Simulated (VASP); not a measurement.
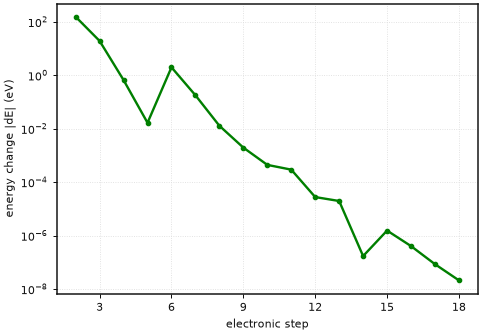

The plot shows the electronic steps of a calculation: energy change |dE|.

SnO (2 atoms in the cell), run with VASP.

INCAR
```
ENCUT = 520.000000
SIGMA = 0.020000
EDIFF = 1.00e-07
GGA = PE
PREC = Accurate
IBRION = -1
ISIF = 2
ISMEAR = -1
NELM = 120
NSW = 0
LASPH = .TRUE.
LCHARG = .FALSE.
LWAVE = .FALSE.
ALGO = Fast
NBANDS = 12
LREAL = Auto
```

KPOINTS
```
KPOINTS created by Atomic Simulation Environment
0
Gamma
8 8 8
0 0 0
```

POSCAR
```
Sn O
 1.0000000000000000
     0.0000000000000000    2.7082147232636280    2.7082147232636280
     2.7082147232636280   -0.0000000000000000    2.7082147232636280
     2.7082147232636280    2.7082147232636280   -0.0000000000000000
 Sn  O
   1   1
Cartesian
 -0.0000000000000000 -0.0000000000000000 -0.0000000000000000
  1.3541073616318140  1.3541073616318140  1.3541073616318140
```

Q: Did the calculation converge?

A: The run converged; it took 18 steps. The energy change falls unevenly and jumps up by a factor of two or more twice on the way down, most sharply at step 6 (by a factor of about 100). The jump at step 6 comes where the charge density, held fixed for the first 5 steps, starts to be updated.

Timing: the VASP run behind this (2 atoms in its input) took 12 s of wall time on one MPI rank of Intel Xeon 6975P-C. Launch command: `mpirun -np 1 vasp_std`. The host was shared, so the time is rough.
